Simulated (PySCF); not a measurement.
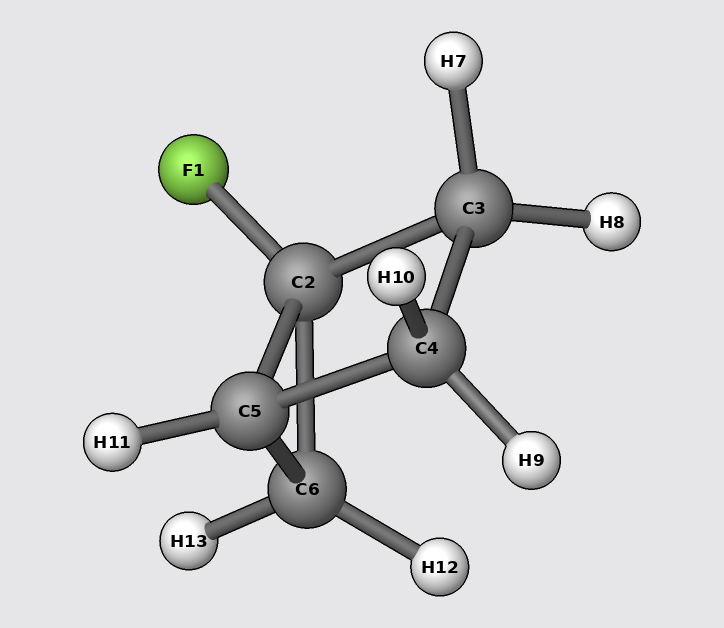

The questions are on isotropic NMR shieldings of the H atoms. The geometry was computed by an optimisation with PBE0-D3(BJ)/def2-SVP. No frequency run is at hand to confirm it as a minimum. Properties computed with GIAO WP04/pcSseg-1 NMR shielding, non-relativistic, gas phase (PySCF 2.14.0).

Which H atom is the most shielded (lowest chemical shift)?

Answer. H12 (30.93 ppm).

Which H atom is the least shielded (highest chemical shift)?

Answer. H7 (29.18 ppm).

How wide is the range of H shifts?

Answer. 1.75 ppm.

List the isotropic NMR shieldings of the H atoms.

```json
{"atom": "H7", "σ (ppm)": "29.18"}
{"atom": "H8", "σ (ppm)": "29.62"}
{"atom": "H9", "σ (ppm)": "30.69"}
{"atom": "H10", "σ (ppm)": "29.71"}
{"atom": "H11", "σ (ppm)": "29.43"}
{"atom": "H12", "σ (ppm)": "30.93"}
{"atom": "H13", "σ (ppm)": "30.41"}
```

The WP04/pcSseg-1 NMR shielding run behind this (13 atoms in its input) took 19 s of wall time on one thread of Arm Neoverse N1, with a peak memory of 0.73 GiB. The host was shared, so the time is rough.
